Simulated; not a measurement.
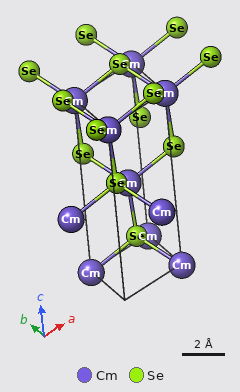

This is the input geometry for a relaxation of crystalline CmSe (built on the zincblende type). Style: ball-and-stick. Shown: the reduced cell, slightly off an axis. Lengths and directions refer to the drawn axes.

Case: volume 35.241 Å^3/atom.

All numbers below come from DFT r2SCAN, scalar-relativistic, plane waves, PAW.

Input file:
```yaml
crystal:
  lattice:
    - [0.0, 3.1857136829, 3.1857136829]
    - [3.1857136829, 0.0, 3.1857136829]
    - [6.7536787601, 6.7536787601, -0.3822513943]
  atoms:
    - { symbol: Cm, position: [0.0069685764, 0.0069685764, -0.0104528646], spin: 7.45 }
    - { symbol: Se, position: [0.2430314254, 0.2430314254, 0.1354528619] }
    - { symbol: Cm, position: [0.0069685798, 0.0069685798, 0.4895471303], spin: -7.45 }
    - { symbol: Se, position: [0.2430314184, 0.2430314184, 0.6354528724] }
basis:
  ecutwfc: 500
  ecutrho_ratio: 4
kpoints:
  mp_grid: { grid: [10, 10, 5] }
hamiltonian:
  xc: r2scan
scf:
  occupations: { method: gaussian, width: 0.05 }
output:
  forces: true
  stress: true
  eigenvalues: true
  populations: true
magnetization:
  spin_polarized: true
relax:
  f_tol: 0.01
  max_steps: 40
  cell: { stress_tol: 0.1, fix: [volume] }
```

Predict the outcome.

Answer. The energy falls by 0.1 meV per atom in 2 accepted moves (3 points after the start). The largest force component goes from 0.0034 to 0.005 eV/Å. Pressure: −0.65 GPa at the start and −0.72 GPa at the end. The SCF was repeated once at an unchanged geometry on a basis and grid sized afresh for the cell, which shifted the energy by less than 0.05 meV per atom at most. The largest moves relative to the cell, 0.007 Å, are those of Cm1, Se2, Cm3 and Se4. Se2 goes along [−1 −1 3]. Largest moves by element: Se 0.007 Å, Cm 0.007 Å. The drawn cell changes at constant volume: a = b 4.505 → 4.490 Å (−0.3 %), c 8.430 → 8.479 Å (+0.6 %), α 74.5° → 74.6°, β 74.5° → 74.6°. Among the contacts that change: Cm1–Se4 2.840 → 2.844 Å. The space group stays R3m (No. 160). The run may lie on a higher electronic state than the lowest, so the end point isn't shown to be the ground-state structure. The run took roughly 16 core-minutes on a shared host.

History of the run:

| step | E − E(0), meV/atom | largest force component, eV/Å | pressure, GPa | note |
| --- | --- | --- | --- | --- |
| 0 | 0.00 | 0.0034 | -0.65 |  |
| 1 | -0.05 | 0.0070 | -0.67 |  |
| 2 | -0.12 | 0.0050 | -0.72 |  |
| 3 | -0.12 | 0.0050 | -0.72 | same geometry, new basis |

Final geometry:

```
CELL_PARAMETERS angstrom
0.00000 3.17501 3.17501
3.17501 0.00000 3.17501
6.77782 6.77782 -0.42780
ATOMIC_POSITIONS crystal
Cm 0.00756 0.00756 0.98866
Se 0.24244 0.24244 0.13634
Cm 0.00756 0.00756 0.48866
Se 0.24244 0.24244 0.63634
```
